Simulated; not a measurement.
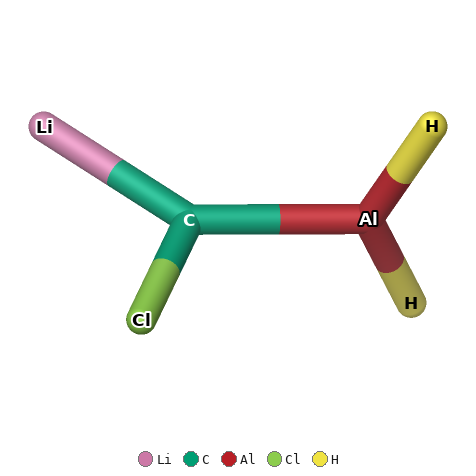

Charge +1, singlet. Computed geometry: PBE0-D4/def2-TZVP optimisation. No frequency run is at hand to confirm it as a minimum. Properties computed with RKS PBE0-D4/def2-TZVPP.

Computed properties:

The species is CH₂AlClLi⁺.
- HOMO energy (Kohn–Sham orbital): −11.22 eV
- LUMO energy (Kohn–Sham orbital): −8.09 eV
- HOMO–LUMO gap: 3.12 eV

Time and hardware: the PBE0-D4/def2-TZVPP run behind this (6 atoms in its input) took 1.6 s on 2 threads of Intel Xeon 6975P-C. The host was shared with other jobs. The program was a development build.
